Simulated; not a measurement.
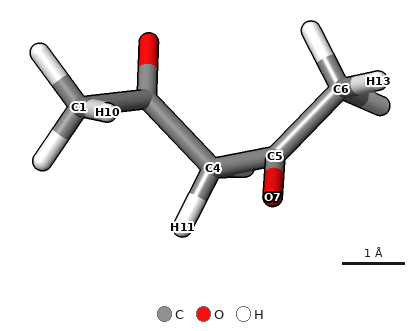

**Figure 1.** The input geometry (stick view, seen at a tilt; atoms are numbered from 1 in the order of the input). Bond lengths as drawn: C–C 1.54 to 1.55 Å, C–H 1.09 Å and C–O 1.22 Å.

# C5H8O2 (charge +1): geometry relaxation (part 1 of 3)

C5H8O2, charge +1, multiplicity 2, computed with HF/STO-3G, UHF.

The geometry was optimised with HF/STO-3G. Figures and captions count atoms from 1; the log counts them from 0 in places.

**Output**
```
The last accepted step is kept in runs//last_step.txt (removed where the run ends without a failure and the disk answers)
Functional definition: HF
  name "HF"
  exchange = exact_x
  correlation = 0
667 factors; integrals over basis functions are off by at most 1.6e-5 eV
mean field evaluation 1: about -9218.9544 eV, gradient 3.4e1 eV
mean field evaluation 2: about -9219.1691 eV, gradient 3.4e1 eV
mean field evaluation 4: about -9226.5106 eV, gradient 3.3e0 eV
mean field evaluation 8: about -9227.2488 eV, gradient 1.1e0 eV
mean field evaluation 16: about -9228.1261 eV, gradient 6.8e-4 eV
mean field evaluation 32: about -9228.1261 eV, gradient 6.5e-3 eV
mean field -9228.12611715 eV, -339.1273797566 hartree, gradient 2.3e-5 eV, S^2 1.108117; 1 other end points of the search recorded, 0 dependent functions left out
the calculation of the forces begins
reference -9228.12611715 eV, -339.1273797566 hartree; 27, 26 occupied and 16, 17 virtual orbitals, 667 factors
relax step   1: F+E_penalty+E_count = -9228.12611715 eV  Δ(F+E_penalty+E_count) = +0.000e0 eV  max|allowed force component| = 6.080e0 eV/Å  Δτ_max = 0.0000 Å  (121 SCF iters, accepted)
these checks for a lower state are left out or cut short: starts, cluster_reference, orbital_swaps, neighbouring_geometries, increment
667 factors; integrals over basis functions are off by at most 1.4e-5 eV
mean field -9228.52770866 eV, -339.1421379726 hartree, gradient 2.4e-5 eV, S^2 1.224189; 1 other end points of the search recorded, 0 dependent functions left out
[... from here on the field's lines of each further geometry are left out, up to the last ...]
relax step   2: F+E_penalty+E_count = -9228.52770866 eV  Δ(F+E_penalty+E_count) = -4.016e-1 eV  max|allowed force component| = 1.446e0 eV/Å  Δτ_max = 0.0847 Å  (97 SCF iters, accepted)
relax step   3: F+E_penalty+E_count = -9228.58350614 eV  Δ(F+E_penalty+E_count) = -5.580e-2 eV  max|allowed force component| = 2.547e-1 eV/Å  Δτ_max = 0.0696 Å  (90 SCF iters, accepted)
relax step   4: F+E_penalty+E_count = -9228.59188038 eV  Δ(F+E_penalty+E_count) = -8.374e-3 eV  max|allowed force component| = 3.572e-1 eV/Å  Δτ_max = 0.0415 Å  (98 SCF iters, accepted)
relax step   5: F+E_penalty+E_count = -9228.59792310 eV  Δ(F+E_penalty+E_count) = -6.043e-3 eV  max|allowed force component| = 1.210e-1 eV/Å  Δτ_max = 0.0243 Å  (86 SCF iters, accepted)
relax step   6: F+E_penalty+E_count = -9228.60202941 eV  Δ(F+E_penalty+E_count) = -4.106e-3 eV  max|allowed force component| = 9.601e-2 eV/Å  Δτ_max = 0.0585 Å  (95 SCF iters, accepted)
relax step   7: F+E_penalty+E_count = -9228.60829217 eV  Δ(F+E_penalty+E_count) = -6.263e-3 eV  max|allowed force component| = 3.404e-1 eV/Å  Δτ_max = 0.1951 Å  (100 SCF iters, accepted)
relax step   8: F+E_penalty+E_count = -9228.61366970 eV  Δ(F+E_penalty+E_count) = -5.378e-3 eV  max|allowed force component| = 2.422e-1 eV/Å  Δτ_max = 0.0256 Å  (88 SCF iters, accepted)
relax step   9: F+E_penalty+E_count = -9228.62396072 eV  Δ(F+E_penalty+E_count) = -1.029e-2 eV  max|allowed force component| = 2.748e-1 eV/Å  Δτ_max = 0.1826 Å  (99 SCF iters, accepted)
relax step  10: F+E_penalty+E_count = -9228.63113742 eV  Δ(F+E_penalty+E_count) = -7.177e-3 eV  max|allowed force component| = 3.122e-1 eV/Å  Δτ_max = 0.1702 Å  (97 SCF iters, accepted)
relax step  11: F+E_penalty+E_count = -9228.63898956 eV  Δ(F+E_penalty+E_count) = -7.852e-3 eV  max|allowed force component| = 2.653e-1 eV/Å  Δτ_max = 0.1130 Å  (96 SCF iters, accepted)
relax step  12: F+E_penalty+E_count = -9228.64349982 eV  Δ(F+E_penalty+E_count) = -4.510e-3 eV  max|allowed force component| = 3.954e-1 eV/Å  Δτ_max = 0.1952 Å  (99 SCF iters, accepted)
relax step  13: F+E_penalty+E_count = -9228.65502717 eV  Δ(F+E_penalty+E_count) = -1.153e-2 eV  max|allowed force component| = 1.894e-1 eV/Å  Δτ_max = 0.0418 Å  (87 SCF iters, accepted)
relax step  14: F+E_penalty+E_count = -9228.63701114 eV  Δ(F+E_penalty+E_count) = +1.802e-2 eV  max|allowed force component| = 5.177e-1 eV/Å  Δτ_max = 0.1810 Å  (94 SCF iters, rejected (line search))
relax step  15: F+E_penalty+E_count = -9228.66309869 eV  Δ(F+E_penalty+E_count) = -8.072e-3 eV  max|allowed force component| = 6.522e-2 eV/Å  Δτ_max = 0.0883 Å  (100 SCF iters, accepted)
relax step  16: F+E_penalty+E_count = -9228.66623903 eV  Δ(F+E_penalty+E_count) = -3.140e-3 eV  max|allowed force component| = 1.258e-1 eV/Å  Δτ_max = 0.0876 Å  (99 SCF iters, accepted)
relax step  17: F+E_penalty+E_count = -9228.66840401 eV  Δ(F+E_penalty+E_count) = -2.165e-3 eV  max|allowed force component| = 1.866e-1 eV/Å  Δτ_max = 0.1061 Å  (99 SCF iters, accepted)
relax step  18: F+E_penalty+E_count = -9228.67044800 eV  Δ(F+E_penalty+E_count) = -2.044e-3 eV  max|allowed force component| = 1.020e-1 eV/Å  Δτ_max = 0.0233 Å  (86 SCF iters, accepted)
relax step  19: F+E_penalty+E_count = -9228.67234825 eV  Δ(F+E_penalty+E_count) = -1.900e-3 eV  max|allowed force component| = 3.374e-2 eV/Å  Δτ_max = 0.0734 Å  (91 SCF iters, accepted)
relax step  20: F+E_penalty+E_count = -9228.67200978 eV  Δ(F+E_penalty+E_count) = +3.385e-4 eV  max|allowed force component| = 1.590e-1 eV/Å  Δτ_max = 0.1078 Å  (98 SCF iters, rejected (line search))
relax step  21: F+E_penalty+E_count = -9228.67315147 eV  Δ(F+E_penalty+E_count) = -8.032e-4 eV  max|allowed force component| = 4.912e-2 eV/Å  Δτ_max = 0.0527 Å  (81 SCF iters, accepted)
relax step  22: F+E_penalty+E_count = -9228.67297184 eV  Δ(F+E_penalty+E_count) = +1.796e-4 eV  max|allowed force component| = 1.038e-1 eV/Å  Δτ_max = 0.0990 Å  (87 SCF iters, rejected (line search))
relax step  23: F+E_penalty+E_count = -9228.67372952 eV  Δ(F+E_penalty+E_count) = -5.781e-4 eV  max|allowed force component| = 3.390e-2 eV/Å  Δτ_max = 0.0484 Å  (83 SCF iters, accepted)
relax step  24: F+E_penalty+E_count = -9228.67388397 eV  Δ(F+E_penalty+E_count) = -1.544e-4 eV  max|allowed force component| = 4.540e-2 eV/Å  Δτ_max = 0.0492 Å  (82 SCF iters, accepted)
relax step  25: F+E_penalty+E_count = -9228.67399130 eV  Δ(F+E_penalty+E_count) = -1.073e-4 eV  max|allowed force component| = 3.303e-2 eV/Å  Δτ_max = 0.0042 Å  (76 SCF iters, accepted)
relax step  26: F+E_penalty+E_count = -9228.67409135 eV  Δ(F+E_penalty+E_count) = -1.000e-4 eV  max|allowed force component| = 2.733e-2 eV/Å  Δτ_max = 0.0027 Å  (77 SCF iters, accepted)
relax step  27: F+E_penalty+E_count = -9228.67416970 eV  Δ(F+E_penalty+E_count) = -7.835e-5 eV  max|allowed force component| = 6.785e-3 eV/Å  Δτ_max = 0.0133 Å  (84 SCF iters, accepted)
the calculation of the forces begins
reference -9228.67422019 eV, -339.1475221719 hartree; 27, 26 occupied and 16, 17 virtual orbitals, 671 factors
relax step  28: F+E_penalty+E_count = -9228.67422019 eV  Δ(F+E_penalty+E_count) = -5.049e-5 eV  max|allowed force component| = 7.680e-3 eV/Å  Δτ_max = 0.0281 Å  (83 SCF iters, accepted)
671 factors; integrals over basis functions are off by at most 1.5e-5 eV
mean field evaluation 320: about -9228.6390 eV, gradient 3.9e-1 eV
mean field evaluation 352: about -9225.8939 eV, gradient 1.4e0 eV
mean field evaluation 384: about -9226.8624 eV, gradient 1.1e0 eV
```

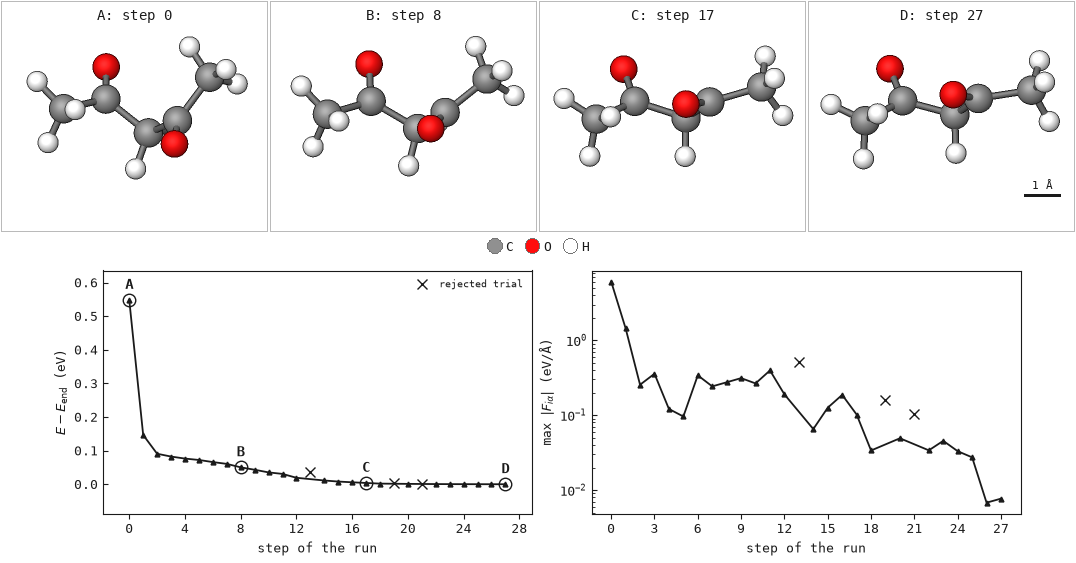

**Figure 2.** Frames of the relaxation (ball-and-stick view, seen at a tilt) above the curves, on which the letters mark them (the first geometry is step 0 here and step 1 in the log).

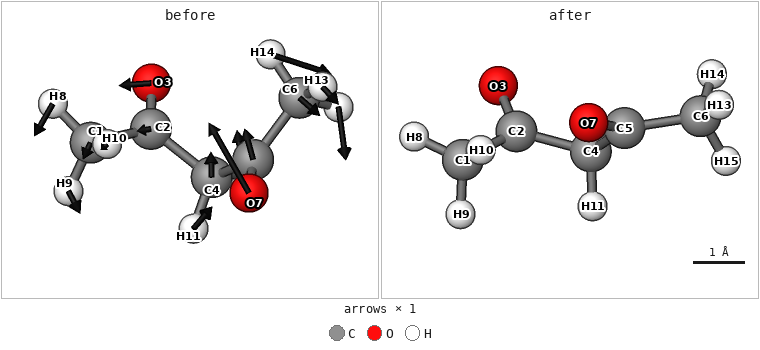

**Figure 3.** Before (left) and after (right) the relaxation, at one scale (ball-and-stick view, seen at a tilt). The black arrows give the displacements, at true length. After 27 geometry steps the energy has fallen by 0.548 eV. The largest force component goes from 6.1 to 0.0077 eV/Å. The line search rejected the trial steps at points 13, 19, 21 (counted from 0) and went back. The largest move after the best rigid fit is that of O7, 1.61 Å. Largest moves by element: O 1.61 Å, H 1.31 Å, C 0.65 Å. Among the contacts that change: C2–O3 1.219 → 1.302 Å, C5–O7 1.219 → 1.277 Å, C4–C5 1.551 → 1.573 Å, C2–C4 1.551 → 1.531 Å. Among the angles that change: C1–C2–C4 115.5° → 124.0°, C1–C2–O3 122.7° → 118.2°, O3–C2–C4 121.8° → 117.8°. (Atoms are counted from 1 in the order of the input.)

```
mean field -9228.67422019 eV, -339.1475221719 hartree, gradient 2.1e-5 eV, S^2 1.266010; 7 other end points of the search recorded, 0 dependent functions left out
the calculation of the forces begins
reference -9228.67422019 eV, -339.1475221719 hartree; 27, 26 occupied and 16, 17 virtual orbitals, 671 factors
Total energy: -9228.67422019 eV, -339.1475221719 hartree
Atom 0 at    -1.544658     1.367657    -1.181066 Å, force    -0.006700    -0.001989     0.001196 eV/Å
Atom 1 at    -0.226837     0.612498    -1.351276 Å, force     0.002832     0.003445    -0.002703 eV/Å
Atom 2 at     0.629247     1.059682    -2.223784 Å, force    -0.002951    -0.003508     0.003381 eV/Å
Atom 3 at     0.173131    -0.610426    -0.520683 Å, force    -0.000969    -0.000922    -0.001861 eV/Å
Atom 4 at     0.370182    -0.224327     0.991611 Å, force     0.004371    -0.007677    -0.000974 eV/Å
Atom 5 at     1.324483    -1.125200     1.780025 Å, force    -0.000677     0.001113    -0.003337 eV/Å
Atom 6 at    -0.284025     0.754669     1.485593 Å, force     0.000872     0.000471     0.001289 eV/Å
Atom 7 at    -1.591108     2.229878    -1.843630 Å, force     0.000300    -0.005317     0.005074 eV/Å
Atom 8 at    -2.360315     0.671733    -1.388181 Å, force     0.007297     0.006073     0.000482 eV/Å
Atom 9 at    -1.591939     1.666826    -0.129273 Å, force    -0.000236     0.000023    -0.005356 eV/Å
Atom 10 at    -0.646072    -1.330989    -0.607471 Å, force     0.002251     0.001032     0.000146 eV/Å
Atom 11 at     1.084311    -1.047136    -0.929828 Å, force    -0.001322     0.001772     0.000614 eV/Å
Atom 12 at     1.314880    -0.824602     2.823870 Å, force     0.000879     0.000207     0.001142 eV/Å
Atom 13 at     2.336853    -1.035976     1.391576 Å, force    -0.006784    -0.000634     0.001148 eV/Å
Atom 14 at     1.011865    -2.164265     1.702507 Å, force     0.000836     0.005911    -0.000240 eV/Å
Dipole moment:    -0.219024    -0.025391    -0.888233 e Å
```

**Trajectory as extended XYZ (Å, eV, eV/Å), 28 frames, from step=1 to step=28**
```
15
Properties=species:S:1:pos:R:3:forces:R:3 step=1 energy=-9228.12612
C    -1.1548    1.4665   -1.1308    0.2550   0.9944  -0.5087
C    -0.0323    0.4138   -1.2226   -6.0804  -1.2595   3.6391
O     0.9897    0.5959   -1.8607    4.8024   0.9108  -2.9669
C    -0.2843   -0.9015   -0.4395    0.4298  -0.6762  -0.3741
C    -0.0585   -0.7016    1.0822    3.5615   0.1415  -1.1251
C     1.4147   -0.6425    1.5325   -0.0085  -0.1233  -0.2948
O    -0.9893   -0.5944    1.8612   -3.1040   0.2548   1.9023
H    -0.8503    2.3821   -1.6271    0.0528   0.1806  -0.0982
H    -2.0565    1.0887   -1.6052   -0.0184  -0.4069  -0.1732
H    -1.3848    1.6808   -0.0908    0.1949  -0.2326   0.3090
H    -1.3087   -1.2275   -0.6029   -0.2228   0.2926  -0.3014
H     0.3963   -1.6654   -0.8076    0.1268  -0.0926  -0.0917
H     1.4732   -0.4071    2.5901   -0.0821   0.0128   0.0115
H     1.9508    0.1136    0.9658    0.0593   0.0511   0.0448
H     1.8949   -1.6011    1.3553    0.0337  -0.0475   0.0274
15
Properties=species:S:1:pos:R:3:forces:R:3 step=2 energy=-9228.52771
C    -1.1857    1.5043   -1.1580    0.1776  -0.2314  -0.0503
C    -0.1087    0.4024   -1.2170   -1.2234  -0.2801   1.0663
O     0.9684    0.6064   -1.8701    1.1220   0.2371  -0.7560
C    -0.2732   -0.9272   -0.4353   -0.0922   0.3693  -0.4014
C    -0.0229   -0.6690    1.0908    1.4461  -0.3655  -0.6337
C     1.4459   -0.6603    1.5513   -0.1375   0.0863  -0.0585
O    -1.0043   -0.5638    1.8654   -1.1815   0.2271   0.7383
H    -0.8632    2.4237   -1.6455    0.0844  -0.0852  -0.0129
H    -2.0712    1.0953   -1.6500   -0.0709   0.0846   0.0344
H    -1.4018    1.6742   -0.1010   -0.0914   0.0377  -0.0530
H    -1.3057   -1.2320   -0.6144   -0.0148  -0.1353   0.1588
H     0.4195   -1.6769   -0.8204    0.0241   0.0838  -0.0570
H     1.4796   -0.4392    2.6137    0.0206   0.0019   0.0142
H     2.0178    0.0934    1.0135   -0.0219  -0.0225   0.0224
H     1.9052   -1.6310    1.3769   -0.0412  -0.0080  -0.0116
15
Properties=species:S:1:pos:R:3:forces:R:3 step=3 energy=-9228.58351
C    -1.2057    1.5109   -1.1687    0.2375  -0.0540   0.1376
C    -0.1217    0.4211   -1.1775   -0.2379  -0.2547  -0.2195
O     0.9629    0.6300   -1.8654   -0.0866   0.0427   0.1645
C    -0.2680   -0.9246   -0.4371    0.1077   0.2002   0.0230
C     0.0003   -0.7061    1.0968    0.1975   0.1115  -0.2201
C     1.4614   -0.6830    1.5631   -0.0850  -0.1095   0.0197
O    -1.0099   -0.5326    1.8637   -0.1268   0.0112   0.1033
H    -0.8556    2.4107   -1.6742   -0.0427  -0.0306   0.0406
H    -2.0857    1.1004   -1.6714    0.0350   0.0082   0.0048
H    -1.4551    1.7131   -0.1233   -0.0351   0.0406  -0.1002
H    -1.3001   -1.2503   -0.5892    0.0640  -0.0136   0.0274
H     0.4329   -1.6474   -0.8602   -0.0380   0.0561   0.0199
H     1.4927   -0.4345    2.6204    0.0112  -0.0138  -0.0173
H     2.0381    0.0542    1.0079   -0.0308  -0.0240   0.0072
H     1.9136   -1.6618    1.4152    0.0302   0.0298   0.0091
15
Properties=species:S:1:pos:R:3:forces:R:3 step=4 energy=-9228.59188
C    -1.2182    1.5087   -1.1768   -0.0163  -0.0774  -0.1064
C    -0.1522    0.4077   -1.2022    0.3572   0.1548   0.1892
O     0.9571    0.6469   -1.8486   -0.3305  -0.0808   0.0981
C    -0.2620   -0.9191   -0.4354   -0.0435  -0.0240  -0.1372
C     0.0123   -0.6768    1.0926   -0.1369   0.0603   0.0254
C     1.4684   -0.6958    1.5674   -0.0151  -0.0298   0.0015
O    -1.0054   -0.4921    1.8602    0.1624   0.0120  -0.1020
H    -0.8498    2.4130   -1.6602   -0.0419  -0.0246   0.0248
H    -2.0965    1.1218   -1.7015    0.0115   0.0482   0.0101
H    -1.4870    1.6990   -0.1347    0.0328  -0.0308  -0.0494
H    -1.2865   -1.2767   -0.5686    0.0746  -0.0118   0.0153
H     0.4525   -1.6309   -0.8530   -0.0425   0.0091   0.0343
H     1.5026   -0.4550    2.6264   -0.0074  -0.0092  -0.0142
H     2.0632    0.0320    1.0195   -0.0010  -0.0152   0.0100
H     1.9014   -1.6827    1.4147   -0.0033   0.0192   0.0005
```

Timing: the run behind this (15 atoms in its input) took 57 s of wall time on one thread of Arm Neoverse V2. Launch command: `dft run job.yaml --threads 1 --pin off --max-ram 3480MiB --events-out events.jsonl --progress --plain --runs-dir runs`. The host was shared, so the time is rough. The program was a development build.
